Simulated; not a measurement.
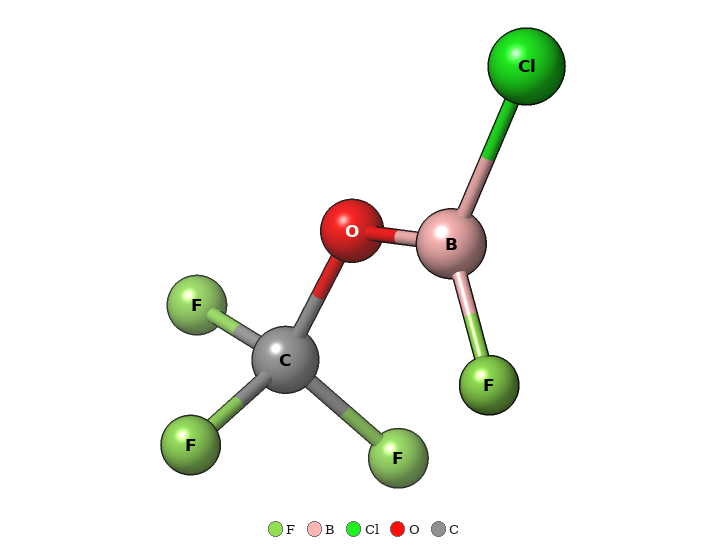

Starting geometry of the run.

Input:

```yaml
crystal:
  periodic: [false, false, false]
  atoms:
    - {symbol: F, position_ang: [-0.075517, -1.329296, 1.338067]}
    - {symbol: B, position_ang: [0.849068, -0.874306, 0.525359]}
    - {symbol: Cl, position_ang: [2.453124, -1.536616, 0.554749]}
    - {symbol: O, position_ang: [0.586235, 0.127592, -0.365288]}
    - {symbol: C, position_ang: [-0.624405, 0.729412, -0.488660]}
    - {symbol: F, position_ang: [-0.992944, 1.320073, 0.643370]}
    - {symbol: F, position_ang: [-1.568878, -0.140764, -0.830656]}
    - {symbol: F, position_ang: [-0.534585, 1.646704, -1.432840]}
basis:
  gaussian: {orbitals: def2-SVP}
hamiltonian: {xc: {name: BLYP}}
md: {timestep: 0.5 fs, n_steps: 50, ensemble: nve, temperature: 1000, initial_velocities: maxwell_boltzmann, seed: 89}
```

It was started with:

```sh
dft run in.yaml --threads 2 --pin off --events-out ev --progress --plain --max-ram 20480MiB --backend cpu
```

Output (its end):

```
mean field -27137.57965493 eV, -997.2876578065 hartree, gradient 7.9e-6 eV, S^2 0.000000; 1 other end points of the search recorded, 0 dependent functions left out
the calculation of the forces begins
reference -27137.57990859 eV, -997.2876671284 hartree; 36, 36 occupied and 80, 80 virtual orbitals, 1242 factors
md step    50: t =    25.00 fs  T =   726.8 K  F+E_penalty+E_count = -27137.57965493 eV  E_kin = 0.563706 eV  conserved = -27137.01594920 eV  (30 SCF iters)
Total energy: -27137.57990859 eV, -997.2876671284 hartree
Atom 0 at    -0.038837    -1.252208     1.522057 Å, force     0.131633    -0.018873    -0.069471 eV/Å
Atom 1 at     0.852127    -0.873114     0.621458 Å, force    -0.225185     0.589587    -0.823592 eV/Å
Atom 2 at     2.463668    -1.531485     0.510152 Å, force     0.333368    -0.307951     0.286525 eV/Å
Atom 3 at     0.583232     0.078649    -0.383344 Å, force    -0.612613    -0.626427    -0.123816 eV/Å
Atom 4 at    -0.625225     0.702882    -0.565612 Å, force    -0.349782     0.692137     1.753944 eV/Å
Atom 5 at    -1.037154     1.140239     0.735393 Å, force     0.419315     0.537383    -1.788356 eV/Å
Atom 6 at    -1.664350    -0.046877    -0.974828 Å, force     0.554091    -0.389914    -0.372203 eV/Å
Atom 7 at    -0.449951     1.703300    -1.472290 Å, force    -0.250827    -0.475942     1.136970 eV/Å
Dipole moment:     0.119466    -0.115333    -0.025828 e Å
```

The calculation finished and met its thresholds.

The run behind this (8 atoms in its input) needed 75 s (wall time) on 2 threads of AMD EPYC 7R13. The host was shared, and the program was a development build.
